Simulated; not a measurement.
## GeH₂Cl₂: molecular dynamics (part 1 of 5)

- system: GeH₂Cl₂
- method: RKS PBE-D4/def2-SVP

It belongs to a series of runs on one base structure; here: dynamics from the highest image of the converged band. Figures and captions count atoms from 1; the log counts them from 0 in places.

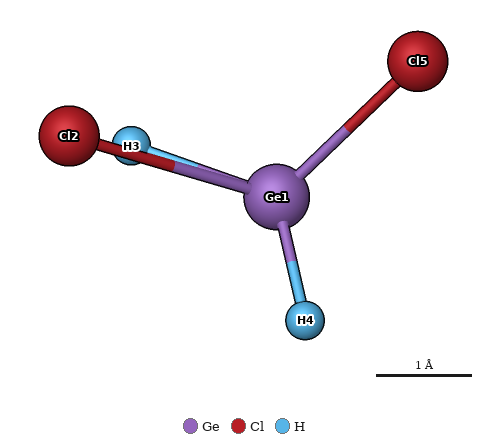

Fig. 1: The input geometry (ball-and-stick view, seen on its broad side; atoms are numbered from 1 in the order of the input). Sticks mark near contacts. Bond lengths as drawn: Cl–Ge 2.18 to 2.56 Å and Ge–H 1.57 to 1.66 Å.

### Input file
```yaml
crystal:
  periodic: [false, false, false]
  atoms:
    - { symbol: Ge, position_ang: [0.235633, 0.035761, -0.461261] }
    - { symbol: Cl, position_ang: [1.195025, 0.018556, 1.914479] }
    - { symbol: H, position_ang: [1.699821, -0.065396, 0.320138] }
    - { symbol: H, position_ang: [-0.790921, 1.206243, -0.25354] }
    - { symbol: Cl, position_ang: [-1.024056, -1.741865, -0.589016] }
basis:
  gaussian: { orbitals: def2-SVP }
hamiltonian:
  xc: pbe
  dispersion: d4
md:
  timestep: 0.5
  n_steps: 200
  ensemble: nve
  temperature: 300.0
  initial_velocities: maxwell_boltzmann
  seed: 2848
```

Machine: 1 thread of Arm Neoverse N1, 54 GiB of memory available, shared host.

Run as:
```bash
dft run input.yaml --threads 1 --pin off --max-ram 2048MiB --backend cpu --events-out ev --progress --plain --runs-dir out
```

### Log
```
Engine: dft, aarch64-unknown-linux-gnu
Functional definition: PBE
  parameter kappa = 0.804
  parameter beta = 0.06672455060314922
  exchange = pbe_x(kappa = kappa, mu = beta*pi^2/3)
  correlation = pbe_c(beta = beta)
857 factors; their error is unknown
mean field evaluation 1: about -81561.4535 eV, gradient 2.3e1 eV
mean field evaluation 2: about -81558.3019 eV, gradient 4.2e1 eV
mean field evaluation 4: about -81562.3665 eV, gradient 2.8e0 eV
mean field evaluation 8: about -81562.3369 eV, gradient 8.6e-2 eV
mean field -81562.33695185 eV, -2997.3605980429 hartree, gradient 6.1e-5 eV, S^2 0.000000; 0 other end points of the search recorded, 0 dependent functions left out
the calculation of the forces begins
reference -81562.33697895 eV, -2997.3605990386 hartree; 34, 34 occupied and 44, 44 virtual orbitals, 857 factors
md step     0: t =     0.00 fs  T =   300.0 K  F+E_penalty+E_count = -81562.45521866 eV  E_kin = 0.116334 eV  conserved = -81562.33888466 eV  (25 SCF iters)
these checks for a lower state are left out or cut short: starts, cluster_reference, orbital_swaps, neighbouring_geometries, increment
857 factors; their error is unknown
mean field evaluation 16: about -81562.3911 eV, gradient 6.7e-1 eV
mean field -81562.33621830 eV, -2997.3605710854 hartree, gradient 2.0e-5 eV, S^2 0.000000; 0 other end points of the search recorded, 0 dependent functions left out
the calculation of the forces begins
reference -81562.33624542 eV, -2997.3605720820 hartree; 34, 34 occupied and 44, 44 virtual orbitals, 857 factors
md step     1: t =     0.50 fs  T =   298.4 K  F+E_penalty+E_count = -81562.45458243 eV  E_kin = 0.115707 eV  conserved = -81562.33887518 eV  (29 SCF iters)
[... from here on the SCF iterations and repeated set-up lines of each step are left out, up to the last step ...]
md step     2: t =     1.00 fs  T =   293.8 K  F+E_penalty+E_count = -81562.45280623 eV  E_kin = 0.113949 eV  conserved = -81562.33885732 eV  (28 SCF iters)
md step     3: t =     1.50 fs  T =   287.1 K  F+E_penalty+E_count = -81562.45016051 eV  E_kin = 0.111328 eV  conserved = -81562.33883258 eV  (29 SCF iters)
md step     4: t =     2.00 fs  T =   279.1 K  F+E_penalty+E_count = -81562.44702936 eV  E_kin = 0.108226 eV  conserved = -81562.33880298 eV  (28 SCF iters)
md step     5: t =     2.50 fs  T =   271.0 K  F+E_penalty+E_count = -81562.44387820 eV  E_kin = 0.105107 eV  conserved = -81562.33877094 eV  (29 SCF iters)
md step     6: t =     3.00 fs  T =   264.3 K  F+E_penalty+E_count = -81562.44121611 eV  E_kin = 0.102477 eV  conserved = -81562.33873868 eV  (26 SCF iters)
md step     7: t =     3.50 fs  T =   260.1 K  F+E_penalty+E_count = -81562.43955791 eV  E_kin = 0.100849 eV  conserved = -81562.33870854 eV  (26 SCF iters)
md step     8: t =     4.00 fs  T =   259.7 K  F+E_penalty+E_count = -81562.43938739 eV  E_kin = 0.100705 eV  conserved = -81562.33868252 eV  (27 SCF iters)
md step     9: t =     4.50 fs  T =   264.2 K  F+E_penalty+E_count = -81562.44112499 eV  E_kin = 0.102463 eV  conserved = -81562.33866219 eV  (27 SCF iters)
md step    10: t =     5.00 fs  T =   274.5 K  F+E_penalty+E_count = -81562.44510142 eV  E_kin = 0.106452 eV  conserved = -81562.33864899 eV  (26 SCF iters)
md step    11: t =     5.50 fs  T =   291.1 K  F+E_penalty+E_count = -81562.45153713 eV  E_kin = 0.112893 eV  conserved = -81562.33864366 eV  (26 SCF iters)
md step    12: t =     6.00 fs  T =   314.3 K  F+E_penalty+E_count = -81562.46053015 eV  E_kin = 0.121884 eV  conserved = -81562.33864655 eV  (26 SCF iters)
md step    13: t =     6.50 fs  T =   344.0 K  F+E_penalty+E_count = -81562.47205132 eV  E_kin = 0.133394 eV  conserved = -81562.33865729 eV  (26 SCF iters)
md step    14: t =     7.00 fs  T =   379.8 K  F+E_penalty+E_count = -81562.48594941 eV  E_kin = 0.147274 eV  conserved = -81562.33867533 eV  (26 SCF iters)
md step    15: t =     7.50 fs  T =   421.0 K  F+E_penalty+E_count = -81562.50196522 eV  E_kin = 0.163266 eV  conserved = -81562.33869876 eV  (26 SCF iters)
md step    16: t =     8.00 fs  T =   466.9 K  F+E_penalty+E_count = -81562.51976123 eV  E_kin = 0.181035 eV  conserved = -81562.33872586 eV  (26 SCF iters, 3 dispersion substeps)
md step    17: t =     8.50 fs  T =   516.3 K  F+E_penalty+E_count = -81562.53896086 eV  E_kin = 0.200210 eV  conserved = -81562.33875045 eV  (26 SCF iters, 3 dispersion substeps)
md step    18: t =     9.00 fs  T =   568.5 K  F+E_penalty+E_count = -81562.55921911 eV  E_kin = 0.220449 eV  conserved = -81562.33877005 eV  (27 SCF iters, 3 dispersion substeps)
md step    19: t =     9.50 fs  T =   622.8 K  F+E_penalty+E_count = -81562.58029454 eV  E_kin = 0.241518 eV  conserved = -81562.33877681 eV  (25 SCF iters, 3 dispersion substeps)
md step    20: t =    10.00 fs  T =   679.2 K  F+E_penalty+E_count = -81562.60214948 eV  E_kin = 0.263385 eV  conserved = -81562.33876427 eV  (24 SCF iters, 3 dispersion substeps)
md step    21: t =    10.50 fs  T =   738.3 K  F+E_penalty+E_count = -81562.62504319 eV  E_kin = 0.286315 eV  conserved = -81562.33872796 eV  (24 SCF iters, 3 dispersion substeps)
md step    22: t =    11.00 fs  T =   801.8 K  F+E_penalty+E_count = -81562.64959988 eV  E_kin = 0.310934 eV  conserved = -81562.33866610 eV  (24 SCF iters, 3 dispersion substeps)
md step    23: t =    11.50 fs  T =   872.2 K  F+E_penalty+E_count = -81562.67682151 eV  E_kin = 0.338237 eV  conserved = -81562.33858417 eV  (24 SCF iters, 3 dispersion substeps)
md step    24: t =    12.00 fs  T =   952.9 K  F+E_penalty+E_count = -81562.70800394 eV  E_kin = 0.369509 eV  conserved = -81562.33849512 eV  (24 SCF iters, 3 dispersion substeps)
md step    25: t =    12.50 fs  T =  1047.3 K  F+E_penalty+E_count = -81562.74454389 eV  E_kin = 0.406126 eV  conserved = -81562.33841803 eV  (24 SCF iters, 3 dispersion substeps)
md step    26: t =    13.00 fs  T =  1158.6 K  F+E_penalty+E_count = -81562.78765698 eV  E_kin = 0.449282 eV  conserved = -81562.33837462 eV  (24 SCF iters, 3 dispersion substeps)
md step    27: t =    13.50 fs  T =  1288.6 K  F+E_penalty+E_count = -81562.83806276 eV  E_kin = 0.499678 eV  conserved = -81562.33838437 eV  (24 SCF iters, 3 dispersion substeps)
md step    28: t =    14.00 fs  T =  1437.0 K  F+E_penalty+E_count = -81562.89571361 eV  E_kin = 0.557255 eV  conserved = -81562.33845865 eV  (24 SCF iters, 3 dispersion substeps)
md step    29: t =    14.50 fs  T =  1601.6 K  F+E_penalty+E_count = -81562.95965190 eV  E_kin = 0.621057 eV  conserved = -81562.33859537 eV  (23 SCF iters, 3 dispersion substeps)
md step    30: t =    15.00 fs  T =  1777.5 K  F+E_penalty+E_count = -81563.02806329 eV  E_kin = 0.689286 eV  conserved = -81562.33877769 eV  (23 SCF iters, 3 dispersion substeps)
md step    31: t =    15.50 fs  T =  1958.7 K  F+E_penalty+E_count = -81563.09853412 eV  E_kin = 0.759554 eV  conserved = -81562.33897990 eV  (23 SCF iters, 3 dispersion substeps)
md step    32: t =    16.00 fs  T =  2138.4 K  F+E_penalty+E_count = -81563.16842421 eV  E_kin = 0.829246 eV  conserved = -81562.33917843 eV  (23 SCF iters, 3 dispersion substeps)
md step    33: t =    16.50 fs  T =  2310.3 K  F+E_penalty+E_count = -81563.23522285 eV  E_kin = 0.895870 eV  conserved = -81562.33935305 eV  (23 SCF iters, 3 dispersion substeps)
md step    34: t =    17.00 fs  T =  2468.8 K  F+E_penalty+E_count = -81563.29683823 eV  E_kin = 0.957349 eV  conserved = -81562.33948931 eV  (23 SCF iters, 3 dispersion substeps)
md step    35: t =    17.50 fs  T =  2610.2 K  F+E_penalty+E_count = -81563.35178487 eV  E_kin = 1.012203 eV  conserved = -81562.33958233 eV  (23 SCF iters, 3 dispersion substeps)
md step    36: t =    18.00 fs  T =  2732.5 K  F+E_penalty+E_count = -81563.39923525 eV  E_kin = 1.059599 eV  conserved = -81562.33963596 eV  (23 SCF iters, 3 dispersion substeps)
md step    37: t =    18.50 fs  T =  2834.9 K  F+E_penalty+E_count = -81563.43896025 eV  E_kin = 1.099308 eV  conserved = -81562.33965269 eV  (23 SCF iters, 3 dispersion substeps)
md step    38: t =    19.00 fs  T =  2918.1 K  F+E_penalty+E_count = -81563.47123332 eV  E_kin = 1.131591 eV  conserved = -81562.33964258 eV  (23 SCF iters, 3 dispersion substeps)
md step    39: t =    19.50 fs  T =  2983.8 K  F+E_penalty+E_count = -81563.49668690 eV  E_kin = 1.157074 eV  conserved = -81562.33961316 eV  (24 SCF iters, 3 dispersion substeps)
md step    40: t =    20.00 fs  T =  3034.2 K  F+E_penalty+E_count = -81563.51618229 eV  E_kin = 1.176611 eV  conserved = -81562.33957170 eV  (24 SCF iters, 3 dispersion substeps)
md step    41: t =    20.50 fs  T =  3071.8 K  F+E_penalty+E_count = -81563.53069425 eV  E_kin = 1.191170 eV  conserved = -81562.33952465 eV  (25 SCF iters, 3 dispersion substeps)
md step    42: t =    21.00 fs  T =  3099.0 K  F+E_penalty+E_count = -81563.54121516 eV  E_kin = 1.201737 eV  conserved = -81562.33947833 eV  (23 SCF iters, 3 dispersion substeps)
md step    43: t =    21.50 fs  T =  3118.4 K  F+E_penalty+E_count = -81563.54867430 eV  E_kin = 1.209237 eV  conserved = -81562.33943698 eV  (23 SCF iters, 3 dispersion substeps)
md step    44: t =    22.00 fs  T =  3131.9 K  F+E_penalty+E_count = -81563.55387740 eV  E_kin = 1.214474 eV  conserved = -81562.33940330 eV  (23 SCF iters, 3 dispersion substeps)
md step    45: t =    22.50 fs  T =  3141.2 K  F+E_penalty+E_count = -81563.55746298 eV  E_kin = 1.218083 eV  conserved = -81562.33938013 eV  (25 SCF iters, 3 dispersion substeps)
md step    46: t =    23.00 fs  T =  3147.4 K  F+E_penalty+E_count = -81563.55986931 eV  E_kin = 1.220501 eV  conserved = -81562.33936784 eV  (24 SCF iters, 3 dispersion substeps)
md step    47: t =    23.50 fs  T =  3151.2 K  F+E_penalty+E_count = -81563.56132191 eV  E_kin = 1.221955 eV  conserved = -81562.33936728 eV  (24 SCF iters, 3 dispersion substeps)
md step    48: t =    24.00 fs  T =  3152.4 K  F+E_penalty+E_count = -81563.56182914 eV  E_kin = 1.222451 eV  conserved = -81562.33937828 eV  (24 SCF iters, 3 dispersion substeps)
md step    49: t =    24.50 fs  T =  3150.7 K  F+E_penalty+E_count = -81563.56119309 eV  E_kin = 1.221793 eV  conserved = -81562.33939985 eV  (24 SCF iters, 3 dispersion substeps)
md step    50: t =    25.00 fs  T =  3145.1 K  F+E_penalty+E_count = -81563.55903133 eV  E_kin = 1.219602 eV  conserved = -81562.33942978 eV  (24 SCF iters, 3 dispersion substeps)
md step    51: t =    25.50 fs  T =  3134.1 K  F+E_penalty+E_count = -81563.55480815 eV  E_kin = 1.215342 eV  conserved = -81562.33946603 eV  (25 SCF iters, 3 dispersion substeps)
md step    52: t =    26.00 fs  T =  3116.1 K  F+E_penalty+E_count = -81563.54787426 eV  E_kin = 1.208368 eV  conserved = -81562.33950591 eV  (24 SCF iters, 3 dispersion substeps)
md step    53: t =    26.50 fs  T =  3089.3 K  F+E_penalty+E_count = -81563.53751734 eV  E_kin = 1.197971 eV  conserved = -81562.33954596 eV  (25 SCF iters, 3 dispersion substeps)
md step    54: t =    27.00 fs  T =  3051.8 K  F+E_penalty+E_count = -81563.52301799 eV  E_kin = 1.183436 eV  conserved = -81562.33958228 eV  (25 SCF iters, 3 dispersion substeps)
md step    55: t =    27.50 fs  T =  3002.0 K  F+E_penalty+E_count = -81563.50370872 eV  E_kin = 1.164098 eV  conserved = -81562.33961100 eV  (24 SCF iters, 3 dispersion substeps)
md step    56: t =    28.00 fs  T =  2938.3 K  F+E_penalty+E_count = -81563.47903317 eV  E_kin = 1.139406 eV  conserved = -81562.33962748 eV  (24 SCF iters, 3 dispersion substeps)
md step    57: t =    28.50 fs  T =  2859.8 K  F+E_penalty+E_count = -81563.44861309 eV  E_kin = 1.108987 eV  conserved = -81562.33962592 eV  (24 SCF iters, 3 dispersion substeps)
md step    58: t =    29.00 fs  T =  2766.3 K  F+E_penalty+E_count = -81563.41233122 eV  E_kin = 1.072730 eV  conserved = -81562.33960100 eV  (24 SCF iters, 3 dispersion substeps)
md step    59: t =    29.50 fs  T =  2658.4 K  F+E_penalty+E_count = -81563.37042177 eV  E_kin = 1.030875 eV  conserved = -81562.33954719 eV  (24 SCF iters, 3 dispersion substeps)
md step    60: t =    30.00 fs  T =  2537.8 K  F+E_penalty+E_count = -81563.32356222 eV  E_kin = 0.984103 eV  conserved = -81562.33945958 eV  (24 SCF iters, 3 dispersion substeps)
md step    61: t =    30.50 fs  T =  2407.6 K  F+E_penalty+E_count = -81563.27295208 eV  E_kin = 0.933614 eV  conserved = -81562.33933759 eV  (24 SCF iters, 3 dispersion substeps)
md step    62: t =    31.00 fs  T =  2272.3 K  F+E_penalty+E_count = -81563.22034546 eV  E_kin = 0.881162 eV  conserved = -81562.33918324 eV  (25 SCF iters, 3 dispersion substeps)
md step    63: t =    31.50 fs  T =  2137.9 K  F+E_penalty+E_count = -81563.16801928 eV  E_kin = 0.829016 eV  conserved = -81562.33900345 eV  (24 SCF iters, 3 dispersion substeps)
md step    64: t =    32.00 fs  T =  2011.1 K  F+E_penalty+E_count = -81563.11865878 eV  E_kin = 0.779846 eV  conserved = -81562.33881243 eV  (24 SCF iters, 3 dispersion substeps)
md step    65: t =    32.50 fs  T =  1899.3 K  F+E_penalty+E_count = -81563.07514812 eV  E_kin = 0.736519 eV  conserved = -81562.33862880 eV  (24 SCF iters, 3 dispersion substeps)
md step    66: t =    33.00 fs  T =  1809.8 K  F+E_penalty+E_count = -81563.04028246 eV  E_kin = 0.701809 eV  conserved = -81562.33847364 eV  (24 SCF iters, 3 dispersion substeps)
md step    67: t =    33.50 fs  T =  1748.6 K  F+E_penalty+E_count = -81563.01643922 eV  E_kin = 0.678073 eV  conserved = -81562.33836669 eV  (24 SCF iters, 3 dispersion substeps)
md step    68: t =    34.00 fs  T =  1719.9 K  F+E_penalty+E_count = -81563.00527133 eV  E_kin = 0.666950 eV  conserved = -81562.33832136 eV  (24 SCF iters, 3 dispersion substeps)
md step    69: t =    34.50 fs  T =  1725.6 K  F+E_penalty+E_count = -81563.00749218 eV  E_kin = 0.669150 eV  conserved = -81562.33834185 eV  (24 SCF iters, 3 dispersion substeps)
md step    70: t =    35.00 fs  T =  1764.9 K  F+E_penalty+E_count = -81563.02280284 eV  E_kin = 0.684381 eV  conserved = -81562.33842140 eV  (24 SCF iters, 3 dispersion substeps)
md step    71: t =    35.50 fs  T =  1834.6 K  F+E_penalty+E_count = -81563.04998185 eV  E_kin = 0.711437 eV  conserved = -81562.33854506 eV  (24 SCF iters, 3 dispersion substeps)
md step    72: t =    36.00 fs  T =  1930.0 K  F+E_penalty+E_count = -81563.08710922 eV  E_kin = 0.748417 eV  conserved = -81562.33869255 eV  (24 SCF iters, 3 dispersion substeps)
md step    73: t =    36.50 fs  T =  2045.0 K  F+E_penalty+E_count = -81563.13187162 eV  E_kin = 0.793027 eV  conserved = -81562.33884467 eV  (24 SCF iters, 3 dispersion substeps)
md step    74: t =    37.00 fs  T =  2173.6 K  F+E_penalty+E_count = -81563.18187229 eV  E_kin = 0.842887 eV  conserved = -81562.33898487 eV  (24 SCF iters, 3 dispersion substeps)
md step    75: t =    37.50 fs  T =  2310.0 K  F+E_penalty+E_count = -81563.23489252 eV  E_kin = 0.895791 eV  conserved = -81562.33910181 eV  (25 SCF iters, 3 dispersion substeps)
md step    76: t =    38.00 fs  T =  2449.5 K  F+E_penalty+E_count = -81563.28906755 eV  E_kin = 0.949876 eV  conserved = -81562.33919135 eV  (24 SCF iters, 3 dispersion substeps)
md step    77: t =    38.50 fs  T =  2588.4 K  F+E_penalty+E_count = -81563.34296446 eV  E_kin = 1.003710 eV  conserved = -81562.33925401 eV  (24 SCF iters, 3 dispersion substeps)
md step    78: t =    39.00 fs  T =  2723.9 K  F+E_penalty+E_count = -81563.39558153 eV  E_kin = 1.056286 eV  conserved = -81562.33929548 eV  (24 SCF iters, 3 dispersion substeps)
md step    79: t =    39.50 fs  T =  2854.6 K  F+E_penalty+E_count = -81563.44628148 eV  E_kin = 1.106962 eV  conserved = -81562.33931945 eV  (24 SCF iters, 3 dispersion substeps)
md step    80: t =    40.00 fs  T =  2979.5 K  F+E_penalty+E_count = -81563.49470666 eV  E_kin = 1.155372 eV  conserved = -81562.33933477 eV  (24 SCF iters, 3 dispersion substeps)
md step    81: t =    40.50 fs  T =  3097.9 K  F+E_penalty+E_count = -81563.54066754 eV  E_kin = 1.201323 eV  conserved = -81562.33934498 eV  (24 SCF iters, 3 dispersion substeps)
md step    82: t =    41.00 fs  T =  3209.8 K  F+E_penalty+E_count = -81563.58405550 eV  E_kin = 1.244699 eV  conserved = -81562.33935616 eV  (24 SCF iters, 3 dispersion substeps)
md step    83: t =    41.50 fs  T =  3314.7 K  F+E_penalty+E_count = -81563.62475762 eV  E_kin = 1.285387 eV  conserved = -81562.33937102 eV  (24 SCF iters, 3 dispersion substeps)
md step    84: t =    42.00 fs  T =  3412.3 K  F+E_penalty+E_count = -81563.66260318 eV  E_kin = 1.323210 eV  conserved = -81562.33939319 eV  (24 SCF iters, 3 dispersion substeps)
md step    85: t =    42.50 fs  T =  3501.7 K  F+E_penalty+E_count = -81563.69732412 eV  E_kin = 1.357902 eV  conserved = -81562.33942251 eV  (24 SCF iters, 3 dispersion substeps)
md step    86: t =    43.00 fs  T =  3582.2 K  F+E_penalty+E_count = -81563.72854591 eV  E_kin = 1.389088 eV  conserved = -81562.33945831 eV  (24 SCF iters, 3 dispersion substeps)
md step    87: t =    43.50 fs  T =  3652.3 K  F+E_penalty+E_count = -81563.75579422 eV  E_kin = 1.416296 eV  conserved = -81562.33949859 eV  (24 SCF iters, 3 dispersion substeps)
md step    88: t =    44.00 fs  T =  3710.8 K  F+E_penalty+E_count = -81563.77851873 eV  E_kin = 1.438977 eV  conserved = -81562.33954151 eV  (24 SCF iters, 3 dispersion substeps)
md step    89: t =    44.50 fs  T =  3756.1 K  F+E_penalty+E_count = -81563.79612599 eV  E_kin = 1.456542 eV  conserved = -81562.33958384 eV  (24 SCF iters, 3 dispersion substeps)
md step    90: t =    45.00 fs  T =  3786.7 K  F+E_penalty+E_count = -81563.80802467 eV  E_kin = 1.468403 eV  conserved = -81562.33962198 eV  (24 SCF iters, 3 dispersion substeps)
md step    91: t =    45.50 fs  T =  3801.2 K  F+E_penalty+E_count = -81563.81367687 eV  E_kin = 1.474024 eV  conserved = -81562.33965260 eV  (24 SCF iters, 3 dispersion substeps)
md step    92: t =    46.00 fs  T =  3798.5 K  F+E_penalty+E_count = -81563.81264835 eV  E_kin = 1.472975 eV  conserved = -81562.33967311 eV  (23 SCF iters, 3 dispersion substeps)
md step    93: t =    46.50 fs  T =  3777.8 K  F+E_penalty+E_count = -81563.80465234 eV  E_kin = 1.464972 eV  conserved = -81562.33968084 eV  (23 SCF iters, 3 dispersion substeps)
md step    94: t =    47.00 fs  T =  3739.0 K  F+E_penalty+E_count = -81563.78958850 eV  E_kin = 1.449915 eV  conserved = -81562.33967398 eV  (23 SCF iters, 3 dispersion substeps)
md step    95: t =    47.50 fs  T =  3682.3 K  F+E_penalty+E_count = -81563.76756763 eV  E_kin = 1.427914 eV  conserved = -81562.33965337 eV  (24 SCF iters, 3 dispersion substeps)
md step    96: t =    48.00 fs  T =  3608.5 K  F+E_penalty+E_count = -81563.73890774 eV  E_kin = 1.399289 eV  conserved = -81562.33961844 eV  (24 SCF iters, 3 dispersion substeps)
md step    97: t =    48.50 fs  T =  3518.9 K  F+E_penalty+E_count = -81563.70412399 eV  E_kin = 1.364550 eV  conserved = -81562.33957388 eV  (24 SCF iters, 3 dispersion substeps)
md step    98: t =    49.00 fs  T =  3415.3 K  F+E_penalty+E_count = -81563.66388835 eV  E_kin = 1.324366 eV  conserved = -81562.33952241 eV  (24 SCF iters, 3 dispersion substeps)
md step    99: t =    49.50 fs  T =  3299.6 K  F+E_penalty+E_count = -81563.61898171 eV  E_kin = 1.279514 eV  conserved = -81562.33946815 eV  (23 SCF iters, 3 dispersion substeps)
md step   100: t =    50.00 fs  T =  3174.0 K  F+E_penalty+E_count = -81563.57023581 eV  E_kin = 1.230821 eV  conserved = -81562.33941448 eV  (23 SCF iters, 3 dispersion substeps)
md step   101: t =    50.50 fs  T =  3040.7 K  F+E_penalty+E_count = -81563.51848439 eV  E_kin = 1.179120 eV  conserved = -81562.33936412 eV  (23 SCF iters, 3 dispersion substeps)
md step   102: t =    51.00 fs  T =  2901.7 K  F+E_penalty+E_count = -81563.46452628 eV  E_kin = 1.125208 eV  conserved = -81562.33931819 eV  (23 SCF iters, 3 dispersion substeps)
md step   103: t =    51.50 fs  T =  2758.9 K  F+E_penalty+E_count = -81563.40910980 eV  E_kin = 1.069834 eV  conserved = -81562.33927534 eV  (23 SCF iters, 3 dispersion substeps)
md step   104: t =    52.00 fs  T =  2614.1 K  F+E_penalty+E_count = -81563.35294384 eV  E_kin = 1.013709 eV  conserved = -81562.33923520 eV  (24 SCF iters, 3 dispersion substeps)
md step   105: t =    52.50 fs  T =  2469.2 K  F+E_penalty+E_count = -81563.29671702 eV  E_kin = 0.957522 eV  conserved = -81562.33919474 eV  (23 SCF iters, 3 dispersion substeps)
md step   106: t =    53.00 fs  T =  2326.0 K  F+E_penalty+E_count = -81563.24113268 eV  E_kin = 0.901981 eV  conserved = -81562.33915152 eV  (23 SCF iters, 3 dispersion substeps)
```

Run time: the PBE-D4/def2-SVP dynamics run behind this (5 atoms in its input) needed 9.6 min of wall time on one thread of Arm Neoverse N1. The machine was shared, and the program was a development build.
